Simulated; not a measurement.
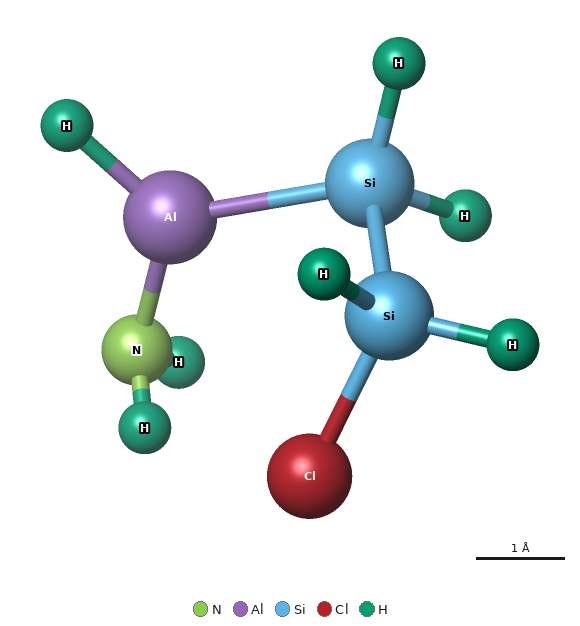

Figure 1. The input geometry (ball-and-stick view, seen at a tilt). Sticks mark near contacts. Bond lengths as drawn: Al–H 1.60 Å, Al–N 1.82 Å, Al–Si 2.47 Å, Cl–Si 2.11 Å, H–N 1.02 to 1.03 Å, H–Si 1.50 to 1.51 Å and Si–Si 2.35 Å.

# Molecular dynamics of AlSi$_{2}$NH$_{7}$Cl (part 1 of 3)

AlSi$_{2}$NH$_{7}$Cl, computed with RKS PBE-D4/6-31G*.

It belongs to a series of runs on one base structure; here: dynamics from the highest image of the converged band.

## Input
```yaml
crystal:
  periodic: [false, false, false]
  atoms:
    - { symbol: "N", position_ang: [-1.850346, 1.497105, 1.211048] }
    - { symbol: Al, position_ang: [-0.73064, 0.121084, 1.626307] }
    - { symbol: Si, position_ang: [1.371795, -0.207576, 0.373616] }
    - { symbol: Si, position_ang: [0.716842, -1.026556, -1.73118] }
    - { symbol: Cl, position_ang: [-1.025829, 0.005949, -2.327054] }
    - { symbol: H, position_ang: [-1.516019, 2.45611, 1.348454] }
    - { symbol: H, position_ang: [-2.26295, 1.468284, 0.271569] }
    - { symbol: H, position_ang: [-1.154602, -0.932833, 2.758314] }
    - { symbol: H, position_ang: [2.382993, -1.188773, 0.910673] }
    - { symbol: H, position_ang: [2.101046, 1.082955, 0.09904] }
    - { symbol: H, position_ang: [0.331978, -2.476022, -1.666958] }
    - { symbol: H, position_ang: [1.712832, -0.854931, -2.83983] }
basis:
  gaussian: { orbitals: "6-31G*" }
hamiltonian:
  xc: pbe
  dispersion: d4
md:
  timestep: 0.5
  n_steps: 200
  ensemble: nve
  temperature: 100.0
  initial_velocities: maxwell_boltzmann
  seed: 8796
```

Run on 2 threads of Intel Xeon (Sapphire Rapids), 16 GiB of memory available, shared host.

Run as:
```bash
dft run input.yaml --threads 2 --pin off --max-ram 3072MiB --backend cpu --events-out ev --progress --plain --runs-dir out
```

## The program's output
```
Engine: dft, x86_64-unknown-linux-gnu
Functional definition: PBE
  parameter kappa = 0.804
  parameter beta = 0.06672455060314922
  exchange = pbe_x(kappa = kappa, mu = beta*pi^2/3)
  correlation = pbe_c(beta = beta)
1335 factors; their error is unknown
mean field evaluation 1: about -36450.2631 eV, gradient 6.6e1 eV
mean field evaluation 2: about -36391.2580 eV, gradient 1.3e2 eV
mean field evaluation 4: about -36459.0522 eV, gradient 1.0e1 eV
mean field evaluation 8: about -36459.4522 eV, gradient 3.4e-1 eV
mean field evaluation 16: about -36459.3630 eV, gradient 2.1e-4 eV
mean field -36459.36298031 eV, -1339.8568764826 hartree, gradient 1.3e-5 eV, S^2 0.000000; 0 other end points of the search recorded, 0 dependent functions left out
the calculation of the forces begins
reference -36459.36303170 eV, -1339.8568783711 hartree; 36, 36 occupied and 69, 69 virtual orbitals, 1335 factors
md step     0: t =     0.00 fs  T =   100.0 K  F+E_penalty+E_count = -36459.68513466 eV  E_kin = 0.129260 eV  conserved = -36459.55587466 eV  (28 SCF iters)
these checks for a lower state are left out or cut short: starts, cluster_reference, orbital_swaps, neighbouring_geometries, increment
1335 factors; their error is unknown
mean field -36459.36200682 eV, -1339.8568407073 hartree, gradient 5.1e-6 eV, S^2 0.000000; 0 other end points of the search recorded, 0 dependent functions left out
the calculation of the forces begins
reference -36459.36205820 eV, -1339.8568425955 hartree; 36, 36 occupied and 69, 69 virtual orbitals, 1335 factors
md step     1: t =     0.50 fs  T =    99.3 K  F+E_penalty+E_count = -36459.68415817 eV  E_kin = 0.128291 eV  conserved = -36459.55586757 eV  (30 SCF iters)
[... from here on the SCF iterations and repeated set-up lines of each step are left out, up to the last step ...]
md step     2: t =     1.00 fs  T =    97.3 K  F+E_penalty+E_count = -36459.68159556 eV  E_kin = 0.125751 eV  conserved = -36459.55584504 eV  (30 SCF iters)
md step     3: t =     1.50 fs  T =    94.4 K  F+E_penalty+E_count = -36459.67781181 eV  E_kin = 0.121999 eV  conserved = -36459.55581289 eV  (30 SCF iters)
md step     4: t =     2.00 fs  T =    90.9 K  F+E_penalty+E_count = -36459.67332284 eV  E_kin = 0.117544 eV  conserved = -36459.55577925 eV  (22 SCF iters)
md step     5: t =     2.50 fs  T =    87.4 K  F+E_penalty+E_count = -36459.66866572 eV  E_kin = 0.112914 eV  conserved = -36459.55575206 eV  (22 SCF iters)
md step     6: t =     3.00 fs  T =    84.0 K  F+E_penalty+E_count = -36459.66427500 eV  E_kin = 0.108538 eV  conserved = -36459.55573657 eV  (23 SCF iters)
md step     7: t =     3.50 fs  T =    81.0 K  F+E_penalty+E_count = -36459.66039779 eV  E_kin = 0.104664 eV  conserved = -36459.55573383 eV  (23 SCF iters)
md step     8: t =     4.00 fs  T =    78.4 K  F+E_penalty+E_count = -36459.65706967 eV  E_kin = 0.101327 eV  conserved = -36459.55574288 eV  (23 SCF iters)
md step     9: t =     4.50 fs  T =    76.1 K  F+E_penalty+E_count = -36459.65414629 eV  E_kin = 0.098388 eV  conserved = -36459.55575815 eV  (23 SCF iters)
md step    10: t =     5.00 fs  T =    74.0 K  F+E_penalty+E_count = -36459.65138695 eV  E_kin = 0.095614 eV  conserved = -36459.55577311 eV  (23 SCF iters)
md step    11: t =     5.50 fs  T =    71.8 K  F+E_penalty+E_count = -36459.64855340 eV  E_kin = 0.092771 eV  conserved = -36459.55578279 eV  (23 SCF iters)
md step    12: t =     6.00 fs  T =    69.4 K  F+E_penalty+E_count = -36459.64548768 eV  E_kin = 0.089703 eV  conserved = -36459.55578515 eV  (23 SCF iters)
md step    13: t =     6.50 fs  T =    66.8 K  F+E_penalty+E_count = -36459.64214209 eV  E_kin = 0.086360 eV  conserved = -36459.55578218 eV  (23 SCF iters)
md step    14: t =     7.00 fs  T =    64.0 K  F+E_penalty+E_count = -36459.63855194 eV  E_kin = 0.082774 eV  conserved = -36459.55577780 eV  (23 SCF iters)
md step    15: t =     7.50 fs  T =    61.1 K  F+E_penalty+E_count = -36459.63477534 eV  E_kin = 0.079000 eV  conserved = -36459.55577566 eV  (23 SCF iters)
md step    16: t =     8.00 fs  T =    58.1 K  F+E_penalty+E_count = -36459.63083859 eV  E_kin = 0.075062 eV  conserved = -36459.55577705 eV  (23 SCF iters)
md step    17: t =     8.50 fs  T =    54.9 K  F+E_penalty+E_count = -36459.62672159 eV  E_kin = 0.070943 eV  conserved = -36459.55577896 eV  (23 SCF iters)
md step    18: t =     9.00 fs  T =    51.5 K  F+E_penalty+E_count = -36459.62239783 eV  E_kin = 0.066621 eV  conserved = -36459.55577705 eV  (23 SCF iters)
md step    19: t =     9.50 fs  T =    48.1 K  F+E_penalty+E_count = -36459.61790200 eV  E_kin = 0.062135 eV  conserved = -36459.55576745 eV  (23 SCF iters)
md step    20: t =    10.00 fs  T =    44.6 K  F+E_penalty+E_count = -36459.61338924 eV  E_kin = 0.057640 eV  conserved = -36459.55574929 eV  (23 SCF iters)
md step    21: t =    10.50 fs  T =    41.3 K  F+E_penalty+E_count = -36459.60914932 eV  E_kin = 0.053424 eV  conserved = -36459.55572524 eV  (23 SCF iters)
md step    22: t =    11.00 fs  T =    38.6 K  F+E_penalty+E_count = -36459.60556412 eV  E_kin = 0.049863 eV  conserved = -36459.55570076 eV  (23 SCF iters)
md step    23: t =    11.50 fs  T =    36.6 K  F+E_penalty+E_count = -36459.60302055 eV  E_kin = 0.047338 eV  conserved = -36459.55568257 eV  (29 SCF iters)
md step    24: t =    12.00 fs  T =    35.7 K  F+E_penalty+E_count = -36459.60180726 eV  E_kin = 0.046131 eV  conserved = -36459.55567592 eV  (23 SCF iters)
md step    25: t =    12.50 fs  T =    35.9 K  F+E_penalty+E_count = -36459.60203026 eV  E_kin = 0.046347 eV  conserved = -36459.55568350 eV  (22 SCF iters)
md step    26: t =    13.00 fs  T =    37.0 K  F+E_penalty+E_count = -36459.60357221 eV  E_kin = 0.047868 eV  conserved = -36459.55570393 eV  (23 SCF iters)
md step    27: t =    13.50 fs  T =    39.0 K  F+E_penalty+E_count = -36459.60611152 eV  E_kin = 0.050379 eV  conserved = -36459.55573262 eV  (23 SCF iters)
md step    28: t =    14.00 fs  T =    41.3 K  F+E_penalty+E_count = -36459.60919708 eV  E_kin = 0.053435 eV  conserved = -36459.55576204 eV  (23 SCF iters)
md step    29: t =    14.50 fs  T =    43.8 K  F+E_penalty+E_count = -36459.61236426 eV  E_kin = 0.056580 eV  conserved = -36459.55578460 eV  (23 SCF iters)
md step    30: t =    15.00 fs  T =    46.0 K  F+E_penalty+E_count = -36459.61525816 eV  E_kin = 0.059464 eV  conserved = -36459.55579416 eV  (23 SCF iters)
md step    31: t =    15.50 fs  T =    47.9 K  F+E_penalty+E_count = -36459.61772938 eV  E_kin = 0.061941 eV  conserved = -36459.55578838 eV  (31 SCF iters)
md step    32: t =    16.00 fs  T =    49.6 K  F+E_penalty+E_count = -36459.61986819 eV  E_kin = 0.064099 eV  conserved = -36459.55576969 eV  (31 SCF iters)
md step    33: t =    16.50 fs  T =    51.2 K  F+E_penalty+E_count = -36459.62196326 eV  E_kin = 0.066218 eV  conserved = -36459.55574500 eV  (30 SCF iters)
md step    34: t =    17.00 fs  T =    53.1 K  F+E_penalty+E_count = -36459.62439762 eV  E_kin = 0.068675 eV  conserved = -36459.55572273 eV  (23 SCF iters)
md step    35: t =    17.50 fs  T =    55.6 K  F+E_penalty+E_count = -36459.62752212 eV  E_kin = 0.071813 eV  conserved = -36459.55570887 eV  (30 SCF iters)
md step    36: t =    18.00 fs  T =    58.7 K  F+E_penalty+E_count = -36459.63155754 eV  E_kin = 0.075852 eV  conserved = -36459.55570589 eV  (30 SCF iters)
md step    37: t =    18.50 fs  T =    62.5 K  F+E_penalty+E_count = -36459.63655600 eV  E_kin = 0.080844 eV  conserved = -36459.55571217 eV  (30 SCF iters)
md step    38: t =    19.00 fs  T =    67.1 K  F+E_penalty+E_count = -36459.64242643 eV  E_kin = 0.086703 eV  conserved = -36459.55572344 eV  (30 SCF iters)
md step    39: t =    19.50 fs  T =    72.2 K  F+E_penalty+E_count = -36459.64899983 eV  E_kin = 0.093264 eV  conserved = -36459.55573553 eV  (30 SCF iters)
md step    40: t =    20.00 fs  T =    77.6 K  F+E_penalty+E_count = -36459.65609610 eV  E_kin = 0.100351 eV  conserved = -36459.55574543 eV  (30 SCF iters)
md step    41: t =    20.50 fs  T =    83.4 K  F+E_penalty+E_count = -36459.66356716 eV  E_kin = 0.107814 eV  conserved = -36459.55575266 eV  (30 SCF iters)
md step    42: t =    21.00 fs  T =    89.4 K  F+E_penalty+E_count = -36459.67130498 eV  E_kin = 0.115546 eV  conserved = -36459.55575867 eV  (30 SCF iters)
md step    43: t =    21.50 fs  T =    95.5 K  F+E_penalty+E_count = -36459.67922179 eV  E_kin = 0.123457 eV  conserved = -36459.55576482 eV  (30 SCF iters)
md step    44: t =    22.00 fs  T =   101.7 K  F+E_penalty+E_count = -36459.68722281 eV  E_kin = 0.131450 eV  conserved = -36459.55577257 eV  (30 SCF iters)
md step    45: t =    22.50 fs  T =   107.8 K  F+E_penalty+E_count = -36459.69518451 eV  E_kin = 0.139403 eV  conserved = -36459.55578168 eV  (29 SCF iters)
md step    46: t =    23.00 fs  T =   113.9 K  F+E_penalty+E_count = -36459.70295630 eV  E_kin = 0.147166 eV  conserved = -36459.55579069 eV  (30 SCF iters)
md step    47: t =    23.50 fs  T =   119.6 K  F+E_penalty+E_count = -36459.71038736 eV  E_kin = 0.154591 eV  conserved = -36459.55579662 eV  (30 SCF iters)
md step    48: t =    24.00 fs  T =   125.0 K  F+E_penalty+E_count = -36459.71737631 eV  E_kin = 0.161581 eV  conserved = -36459.55579553 eV  (30 SCF iters)
md step    49: t =    24.50 fs  T =   130.1 K  F+E_penalty+E_count = -36459.72392967 eV  E_kin = 0.168145 eV  conserved = -36459.55578499 eV  (30 SCF iters)
md step    50: t =    25.00 fs  T =   135.0 K  F+E_penalty+E_count = -36459.73020261 eV  E_kin = 0.174438 eV  conserved = -36459.55576487 eV  (30 SCF iters)
md step    51: t =    25.50 fs  T =   139.8 K  F+E_penalty+E_count = -36459.73649986 eV  E_kin = 0.180761 eV  conserved = -36459.55573871 eV  (30 SCF iters)
md step    52: t =    26.00 fs  T =   145.1 K  F+E_penalty+E_count = -36459.74322028 eV  E_kin = 0.187507 eV  conserved = -36459.55571340 eV  (30 SCF iters)
md step    53: t =    26.50 fs  T =   150.9 K  F+E_penalty+E_count = -36459.75075138 eV  E_kin = 0.195055 eV  conserved = -36459.55569675 eV  (30 SCF iters)
md step    54: t =    27.00 fs  T =   157.6 K  F+E_penalty+E_count = -36459.75934764 eV  E_kin = 0.203653 eV  conserved = -36459.55569496 eV  (30 SCF iters)
md step    55: t =    27.50 fs  T =   165.0 K  F+E_penalty+E_count = -36459.76903803 eV  E_kin = 0.213328 eV  conserved = -36459.55570957 eV  (29 SCF iters)
md step    56: t =    28.00 fs  T =   173.2 K  F+E_penalty+E_count = -36459.77960469 eV  E_kin = 0.223868 eV  conserved = -36459.55573665 eV  (30 SCF iters)
md step    57: t =    28.50 fs  T =   181.7 K  F+E_penalty+E_count = -36459.79064425 eV  E_kin = 0.234875 eV  conserved = -36459.55576889 eV  (30 SCF iters)
md step    58: t =    29.00 fs  T =   190.2 K  F+E_penalty+E_count = -36459.80168583 eV  E_kin = 0.245888 eV  conserved = -36459.55579760 eV  (30 SCF iters)
md step    59: t =    29.50 fs  T =   198.4 K  F+E_penalty+E_count = -36459.81232318 eV  E_kin = 0.256506 eV  conserved = -36459.55581688 eV  (29 SCF iters)
md step    60: t =    30.00 fs  T =   206.2 K  F+E_penalty+E_count = -36459.82231051 eV  E_kin = 0.266487 eV  conserved = -36459.55582366 eV  (30 SCF iters)
md step    61: t =    30.50 fs  T =   213.4 K  F+E_penalty+E_count = -36459.83160232 eV  E_kin = 0.275783 eV  conserved = -36459.55581918 eV  (30 SCF iters)
md step    62: t =    31.00 fs  T =   220.1 K  F+E_penalty+E_count = -36459.84033197 eV  E_kin = 0.284524 eV  conserved = -36459.55580790 eV  (29 SCF iters)
md step    63: t =    31.50 fs  T =   226.6 K  F+E_penalty+E_count = -36459.84874663 eV  E_kin = 0.292953 eV  conserved = -36459.55579394 eV  (30 SCF iters)
md step    64: t =    32.00 fs  T =   233.1 K  F+E_penalty+E_count = -36459.85713031 eV  E_kin = 0.301349 eV  conserved = -36459.55578165 eV  (30 SCF iters, 3 dispersion substeps)
md step    65: t =    32.50 fs  T =   239.8 K  F+E_penalty+E_count = -36459.86573310 eV  E_kin = 0.309959 eV  conserved = -36459.55577386 eV  (29 SCF iters, 3 dispersion substeps)
md step    66: t =    33.00 fs  T =   246.8 K  F+E_penalty+E_count = -36459.87472730 eV  E_kin = 0.318956 eV  conserved = -36459.55577082 eV  (30 SCF iters, 3 dispersion substeps)
md step    67: t =    33.50 fs  T =   254.1 K  F+E_penalty+E_count = -36459.88419870 eV  E_kin = 0.328428 eV  conserved = -36459.55577120 eV  (29 SCF iters, 3 dispersion substeps)
md step    68: t =    34.00 fs  T =   261.8 K  F+E_penalty+E_count = -36459.89416664 eV  E_kin = 0.338394 eV  conserved = -36459.55577280 eV  (29 SCF iters, 3 dispersion substeps)
md step    69: t =    34.50 fs  T =   269.9 K  F+E_penalty+E_count = -36459.90461851 eV  E_kin = 0.348845 eV  conserved = -36459.55577401 eV  (29 SCF iters, 3 dispersion substeps)
md step    70: t =    35.00 fs  T =   278.3 K  F+E_penalty+E_count = -36459.91553650 eV  E_kin = 0.359761 eV  conserved = -36459.55577580 eV  (29 SCF iters, 3 dispersion substeps)
md step    71: t =    35.50 fs  T =   287.1 K  F+E_penalty+E_count = -36459.92689205 eV  E_kin = 0.371112 eV  conserved = -36459.55577964 eV  (30 SCF iters, 3 dispersion substeps)
md step    72: t =    36.00 fs  T =   296.2 K  F+E_penalty+E_count = -36459.93861229 eV  E_kin = 0.382822 eV  conserved = -36459.55578996 eV  (28 SCF iters, 3 dispersion substeps)
md step    73: t =    36.50 fs  T =   305.4 K  F+E_penalty+E_count = -36459.95052509 eV  E_kin = 0.394716 eV  conserved = -36459.55580935 eV  (28 SCF iters, 3 dispersion substeps)
md step    74: t =    37.00 fs  T =   314.5 K  F+E_penalty+E_count = -36459.96232801 eV  E_kin = 0.406491 eV  conserved = -36459.55583658 eV  (28 SCF iters, 3 dispersion substeps)
md step    75: t =    37.50 fs  T =   323.2 K  F+E_penalty+E_count = -36459.97361192 eV  E_kin = 0.417745 eV  conserved = -36459.55586700 eV  (29 SCF iters, 3 dispersion substeps)
md step    76: t =    38.00 fs  T =   331.2 K  F+E_penalty+E_count = -36459.98394325 eV  E_kin = 0.428050 eV  conserved = -36459.55589285 eV  (29 SCF iters, 3 dispersion substeps)
md step    77: t =    38.50 fs  T =   338.1 K  F+E_penalty+E_count = -36459.99298335 eV  E_kin = 0.437076 eV  conserved = -36459.55590780 eV  (29 SCF iters, 3 dispersion substeps)
md step    78: t =    39.00 fs  T =   344.0 K  F+E_penalty+E_count = -36460.00059148 eV  E_kin = 0.444684 eV  conserved = -36459.55590777 eV  (29 SCF iters, 3 dispersion substeps)
md step    79: t =    39.50 fs  T =   348.9 K  F+E_penalty+E_count = -36460.00687623 eV  E_kin = 0.450982 eV  conserved = -36459.55589419 eV  (29 SCF iters, 3 dispersion substeps)
md step    80: t =    40.00 fs  T =   353.0 K  F+E_penalty+E_count = -36460.01216959 eV  E_kin = 0.456297 eV  conserved = -36459.55587263 eV  (29 SCF iters, 3 dispersion substeps)
md step    81: t =    40.50 fs  T =   356.7 K  F+E_penalty+E_count = -36460.01693479 eV  E_kin = 0.461084 eV  conserved = -36459.55585042 eV  (29 SCF iters, 3 dispersion substeps)
md step    82: t =    41.00 fs  T =   360.4 K  F+E_penalty+E_count = -36460.02163987 eV  E_kin = 0.465805 eV  conserved = -36459.55583497 eV  (29 SCF iters, 3 dispersion substeps)
md step    83: t =    41.50 fs  T =   364.2 K  F+E_penalty+E_count = -36460.02663421 eV  E_kin = 0.470803 eV  conserved = -36459.55583111 eV  (28 SCF iters, 3 dispersion substeps)
md step    84: t =    42.00 fs  T =   368.4 K  F+E_penalty+E_count = -36460.03206268 eV  E_kin = 0.476222 eV  conserved = -36459.55584051 eV  (28 SCF iters, 3 dispersion substeps)
md step    85: t =    42.50 fs  T =   372.9 K  F+E_penalty+E_count = -36460.03783478 eV  E_kin = 0.481974 eV  conserved = -36459.55586093 eV  (28 SCF iters, 3 dispersion substeps)
md step    86: t =    43.00 fs  T =   377.4 K  F+E_penalty+E_count = -36460.04365589 eV  E_kin = 0.487769 eV  conserved = -36459.55588714 eV  (29 SCF iters, 3 dispersion substeps)
md step    87: t =    43.50 fs  T =   381.6 K  F+E_penalty+E_count = -36460.04910879 eV  E_kin = 0.493196 eV  conserved = -36459.55591251 eV  (29 SCF iters, 3 dispersion substeps)
md step    88: t =    44.00 fs  T =   385.1 K  F+E_penalty+E_count = -36460.05375873 eV  E_kin = 0.497827 eV  conserved = -36459.55593144 eV  (29 SCF iters, 3 dispersion substeps)
md step    89: t =    44.50 fs  T =   387.8 K  F+E_penalty+E_count = -36460.05724506 eV  E_kin = 0.501304 eV  conserved = -36459.55594134 eV  (28 SCF iters, 3 dispersion substeps)
md step    90: t =    45.00 fs  T =   389.4 K  F+E_penalty+E_count = -36460.05932912 eV  E_kin = 0.503386 eV  conserved = -36459.55594311 eV  (28 SCF iters, 3 dispersion substeps)
md step    91: t =    45.50 fs  T =   389.9 K  F+E_penalty+E_count = -36460.05988938 eV  E_kin = 0.503949 eV  conserved = -36459.55594034 eV  (29 SCF iters, 3 dispersion substeps)
```

Timing: the PBE-D4/6-31G* dynamics run behind this (12 atoms in its input) took 5.6 min of wall time on 2 threads of Intel Xeon Platinum 8488C (Sapphire Rapids). The machine was shared with other jobs. The program was a development build.
